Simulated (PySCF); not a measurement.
## Property calculation of C₂HClF₂

C₂HClF₂, SMILES FC=C(F)Cl, computed with PBE/def2-TZVP, RKS (PySCF 2.14.0).

The geometry comes from this level: PBE0-D4/def2-TZVP.

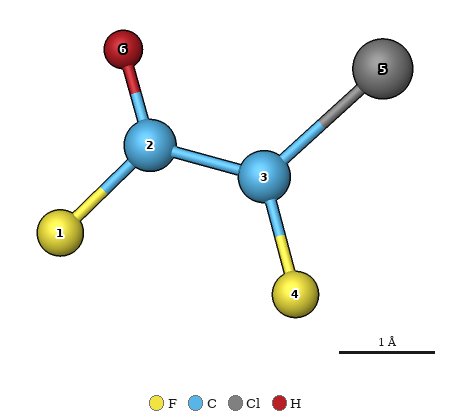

The structure (ball-and-stick view, seen at a tilt; atoms are numbered from 1 in the order of the input).

### Input (calc.py)
```python
import numpy
from pyscf import gto, scf, dft, lo

mol = gto.Mole()
mol.atom = '''
F      0.277034    -2.049975     2.743693
C     -0.096943     0.003024     1.344729
C      0.115084    -0.082203    -1.146119
F      0.700521    -2.172618    -2.373118
Cl    -0.341662     2.481966    -3.029798
H     -0.574666     1.699431     2.373496
'''
mol.unit = 'bohr'
mol.max_memory = 1860
mol.basis = 'def2-tzvp'
mol.spin = 0
mol.verbose = 3
mol.charge = 0
mol.build()

myscf = dft.RKS(mol)
myscf.xc = 'pbe'
myscf.conv_tol = 1e-10
myscf.grids.level = 7
myscf.kernel()
if not myscf.converged:
    myscf = myscf.newton().run(myscf.mo_coeff, myscf.mo_occ)

e_final = myscf.e_tot
print('E(%s) = %.9f' % ('PBE', e_final))
myscf.analyze()
quad = myscf.quad_moment()
occ = myscf.mo_coeff[:, myscf.mo_occ > 0]
iaos = lo.vec_lowdin(lo.iao.iao(mol, occ), myscf.get_ovlp())
c = iaos.T @ myscf.get_ovlp() @ occ
pop_iao, q_iao = scf.hf.mulliken_pop(lo.iao.reference_mol(mol), (c * myscf.mo_occ[myscf.mo_occ > 0]) @ c.T, numpy.eye(c.shape[0]), verbose=0)
print('IAO charges', numpy.round(q_iao, 4))
```

Machine: 1 thread of Arm Neoverse V2, 24 GiB of memory available, shared host.

Run as:
```bash
OMP_NUM_THREADS=1 python calc.py
```

### Output
```
converged SCF energy = -736.318202888063
E(PBE) = -736.318202888
**** MO energy ****
MO #1   energy= -100.693229644548  occ= 2
MO #2   energy= -24.3040153836857  occ= 2
MO #3   energy= -24.2894265584961  occ= 2
MO #4   energy= -10.0247938174876  occ= 2
MO #5   energy= -9.9768931758908   occ= 2
MO #6   energy= -9.20726016039578  occ= 2
MO #7   energy= -7.03103324602446  occ= 2
MO #8   energy= -7.02014516736729  occ= 2
MO #9   energy= -7.01999430717568  occ= 2
MO #10  energy= -1.17155131141616  occ= 2
MO #11  energy= -1.14765167911572  occ= 2
MO #12  energy= -0.828785668961267 occ= 2
MO #13  energy= -0.703421967407451 occ= 2
MO #14  energy= -0.575344421338904 occ= 2
MO #15  energy= -0.520104235849366 occ= 2
MO #16  energy= -0.503977343555362 occ= 2
MO #17  energy= -0.456259986134861 occ= 2
MO #18  energy= -0.45226494881038  occ= 2
MO #19  energy= -0.414041023274315 occ= 2
MO #20  energy= -0.378402914408177 occ= 2
MO #21  energy= -0.344588585491823 occ= 2
MO #22  energy= -0.331210081175758 occ= 2
MO #23  energy= -0.310925609778605 occ= 2
MO #24  energy= -0.225590773219793 occ= 2
MO #25  energy= -0.0351876818731404 occ= 0
MO #26  energy= -0.0212172879999711 occ= 0
MO #27  energy= 0.0118516236833811 occ= 0
MO #28  energy= 0.0542362038733874 occ= 0
MO #29  energy= 0.098450584265393  occ= 0
MO #30  energy= 0.135219766867341  occ= 0
MO #31  energy= 0.177243634775379  occ= 0
MO #32  energy= 0.193451070396679  occ= 0
MO #33  energy= 0.213730991964155  occ= 0
MO #34  energy= 0.234713301528606  occ= 0
MO #35  energy= 0.246608318773046  occ= 0
MO #36  energy= 0.270213901862302  occ= 0
MO #37  energy= 0.298237298157547  occ= 0
MO #38  energy= 0.305436982540357  occ= 0
MO #39  energy= 0.323232456626929  occ= 0
MO #40  energy= 0.342467891587411  occ= 0
MO #41  energy= 0.346872687851968  occ= 0
MO #42  energy= 0.386875879518475  occ= 0
MO #43  energy= 0.388157149854673  occ= 0
MO #44  energy= 0.418815658741853  occ= 0
MO #45  energy= 0.425165641163832  occ= 0
MO #46  energy= 0.46335992650359   occ= 0
MO #47  energy= 0.54858733899016   occ= 0
MO #48  energy= 0.551160495993542  occ= 0
MO #49  energy= 0.587409666154683  occ= 0
MO #50  energy= 0.602886194040157  occ= 0
MO #51  energy= 0.626636075387392  occ= 0
MO #52  energy= 0.662797104006681  occ= 0
MO #53  energy= 0.68819620560507   occ= 0
MO #54  energy= 0.717741636942307  occ= 0
MO #55  energy= 0.723565255244697  occ= 0
MO #56  energy= 0.804189411381763  occ= 0
MO #57  energy= 0.863091327456208  occ= 0
MO #58  energy= 0.895381195160098  occ= 0
MO #59  energy= 0.908118722537759  occ= 0
MO #60  energy= 0.968206641356618  occ= 0
MO #61  energy= 0.982361739530689  occ= 0
MO #62  energy= 1.02269420351444   occ= 0
MO #63  energy= 1.04467167997744   occ= 0
MO #64  energy= 1.1169354007478    occ= 0
MO #65  energy= 1.17066216439266   occ= 0
MO #66  energy= 1.28971373413317   occ= 0
MO #67  energy= 1.30054365494534   occ= 0
MO #68  energy= 1.44238837155073   occ= 0
MO #69  energy= 1.44398207188963   occ= 0
MO #70  energy= 1.47982727965522   occ= 0
MO #71  energy= 1.62553796555962   occ= 0
MO #72  energy= 1.64061813735565   occ= 0
MO #73  energy= 1.65672226936323   occ= 0
MO #74  energy= 1.66789744049818   occ= 0
MO #75  energy= 1.69932314520314   occ= 0
MO #76  energy= 1.70609085061166   occ= 0
MO #77  energy= 1.7109408661563    occ= 0
MO #78  energy= 1.74305364163131   occ= 0
MO #79  energy= 1.79512880344323   occ= 0
MO #80  energy= 1.86325796914153   occ= 0
MO #81  energy= 1.88011559481432   occ= 0
MO #82  energy= 1.89171796948412   occ= 0
MO #83  energy= 1.95552836656682   occ= 0
MO #84  energy= 1.97455049203665   occ= 0
MO #85  energy= 1.99714977371746   occ= 0
MO #86  energy= 2.05836385062933   occ= 0
MO #87  energy= 2.0661115793028    occ= 0
MO #88  energy= 2.07746700321485   occ= 0
MO #89  energy= 2.08160228771173   occ= 0
MO #90  energy= 2.11040849418946   occ= 0
MO #91  energy= 2.11938858701871   occ= 0
MO #92  energy= 2.14438078584501   occ= 0
MO #93  energy= 2.24207656291666   occ= 0
MO #94  energy= 2.26860730163676   occ= 0
MO #95  energy= 2.33463559220192   occ= 0
MO #96  energy= 2.34414141040547   occ= 0
MO #97  energy= 2.4097286929764    occ= 0
MO #98  energy= 2.41000919961214   occ= 0
MO #99  energy= 2.5234743850123    occ= 0
MO #100 energy= 2.54119640808933   occ= 0
MO #101 energy= 2.60345006676359   occ= 0
MO #102 energy= 2.70896421785908   occ= 0
MO #103 energy= 2.71253118469964   occ= 0
MO #104 energy= 2.750043090648     occ= 0
MO #105 energy= 2.7502151032815    occ= 0
MO #106 energy= 2.85851042042546   occ= 0
MO #107 energy= 2.89587447385753   occ= 0
MO #108 energy= 2.95316857806118   occ= 0
MO #109 energy= 2.95659215871249   occ= 0
MO #110 energy= 2.97156591855351   occ= 0
MO #111 energy= 3.05311462677345   occ= 0
MO #112 energy= 3.0598698826652    occ= 0
MO #113 energy= 3.09350493558663   occ= 0
MO #114 energy= 3.14140845830127   occ= 0
MO #115 energy= 3.20881845175037   occ= 0
MO #116 energy= 3.26221620875534   occ= 0
MO #117 energy= 3.26935198333934   occ= 0
MO #118 energy= 3.30415181868252   occ= 0
MO #119 energy= 3.36115865912605   occ= 0
MO #120 energy= 3.49524523433886   occ= 0
MO #121 energy= 3.55049540021177   occ= 0
MO #122 energy= 3.6167561908549    occ= 0
MO #123 energy= 3.6777037833554    occ= 0
MO #124 energy= 3.70435091187392   occ= 0
MO #125 energy= 3.74478286208459   occ= 0
MO #126 energy= 3.84856267034402   occ= 0
MO #127 energy= 3.89829977601566   occ= 0
MO #128 energy= 4.04897620145409   occ= 0
MO #129 energy= 4.1723894410212    occ= 0
MO #130 energy= 4.19325221081578   occ= 0
MO #131 energy= 4.34837967641926   occ= 0
MO #132 energy= 4.47635009917268   occ= 0
MO #133 energy= 4.58052633294395   occ= 0
MO #134 energy= 4.85498767885261   occ= 0
MO #135 energy= 5.38578530072255   occ= 0
MO #136 energy= 6.69417920708547   occ= 0
MO #137 energy= 6.69637132126506   occ= 0
MO #138 energy= 6.70891273058074   occ= 0
MO #139 energy= 6.7168288622866    occ= 0
MO #140 energy= 6.77733236452704   occ= 0
MO #141 energy= 6.81402242345961   occ= 0
MO #142 energy= 6.85476515211068   occ= 0
MO #143 energy= 6.89514018794667   occ= 0
MO #144 energy= 7.01591171929238   occ= 0
MO #145 energy= 7.10725858706375   occ= 0
MO #146 energy= 7.14156194727431   occ= 0
MO #147 energy= 7.19864505619879   occ= 0
MO #148 energy= 7.26855363836933   occ= 0
MO #149 energy= 7.45458631983406   occ= 0
MO #150 energy= 8.1245969536813    occ= 0
MO #151 energy= 8.17095204015476   occ= 0
MO #152 energy= 8.18449315448293   occ= 0
MO #153 energy= 8.26363723602604   occ= 0
MO #154 energy= 8.53178356970204   occ= 0
MO #155 energy= 8.61927047297817   occ= 0
MO #156 energy= 8.63244175079329   occ= 0
MO #157 energy= 8.7529162410554    occ= 0
MO #158 energy= 8.77649100871223   occ= 0
MO #159 energy= 8.86121520301713   occ= 0
MO #160 energy= 10.5105831780875   occ= 0
MO #161 energy= 10.5698065132503   occ= 0
MO #162 energy= 11.0780860281526   occ= 0
MO #163 energy= 21.8861218337729   occ= 0
MO #164 energy= 22.5279702875272   occ= 0
MO #165 energy= 25.4285612329454   occ= 0
MO #166 energy= 56.5139655581231   occ= 0
MO #167 energy= 56.855296740901    occ= 0
 ** Mulliken atomic charges  **
charge of    0F =     -0.22452
charge of    1C =      0.07895
charge of    2C =      0.19541
charge of    3F =     -0.20776
charge of    4Cl =      0.01354
charge of    5H =      0.14437
Dipole moment(X, Y, Z, Debye): -0.31730,  1.22717,  0.37803
Traceless quadrupole moment (Debye*A):

IAO charges [-0.2358  0.0588  0.1842 -0.2176  0.0362  0.1742]
```

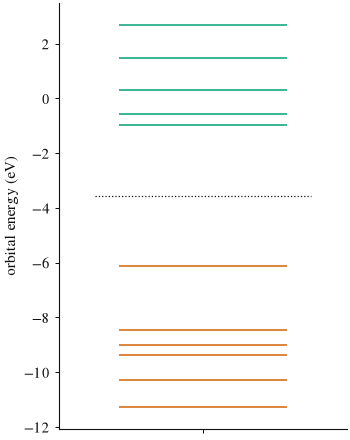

Orbital energies near the frontier; the dotted line parts filled from empty levels, and levels within 0.02 eV of each other stand side by side. Highest filled −6.14 eV, lowest empty −0.96 eV, 5.18 eV apart.

### Summary

```tsv
quantity	value
outcome	converged
total energy	−736.318203 hartree
basis functions	167
HOMO	−6.14 eV
LUMO	−0.96 eV
dipole moment	1.32 D
wall time	82 s
peak memory	1.4 GiB
```
